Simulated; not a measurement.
# Phonons of LiBr

A single layer of LiBr with a square cell, 2.9 Å from its lowest to its highest nuclei, with a = 3.713 Å in the plane. The plot shows phonons computed with PBEsol by density-functional perturbation theory on 4 × 4 × 1 wavevectors (a plane-wave cutoff of 420 eV and 8 × 8 × 1 k-points). The density of states beside it is slightly smoothed.

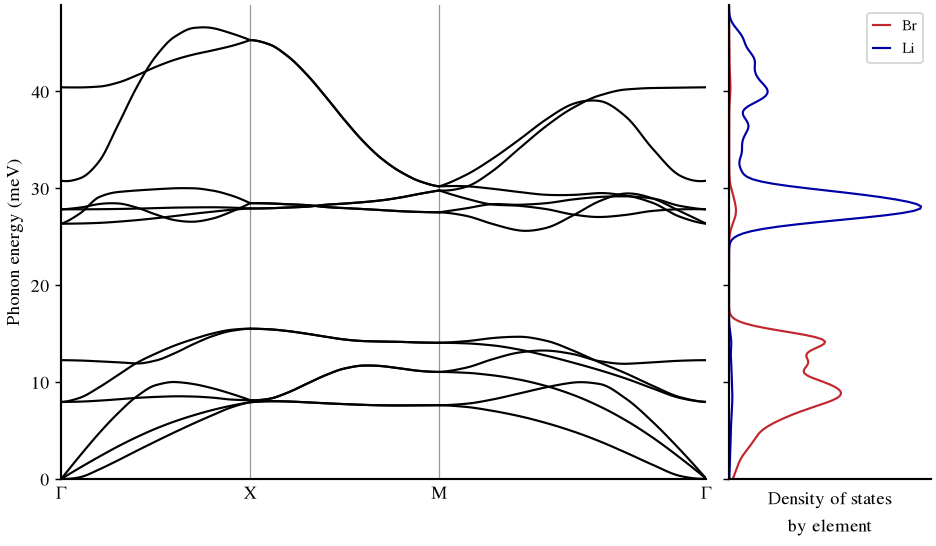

## Read from the plot

1. What is the highest frequency on the path, in meV and in cm⁻¹?
2. What is the widest gap in the spectrum on these lines?
3. How many atoms does the primitive cell hold, judging by the number of branches?

## Answers

1. 46.5 meV, which is 375 cm⁻¹.
2. It runs from 15.5 to 25.6 meV, with six branches below it.
3. Four: there are 12 branches, three for each atom.

Under the gap Br carries about 95 % of the kinetic energy, over it Li carries about 95 %. The long-range electric field of polar modes is left out.

Run time: 5.6 min on 4 threads of Arm Neoverse V1, shared host (DFPT phonons, PBEsol, LiBr, 4 atoms, k-mesh 8×8×1, cutoff 420 eV, q-mesh 4×4×1).
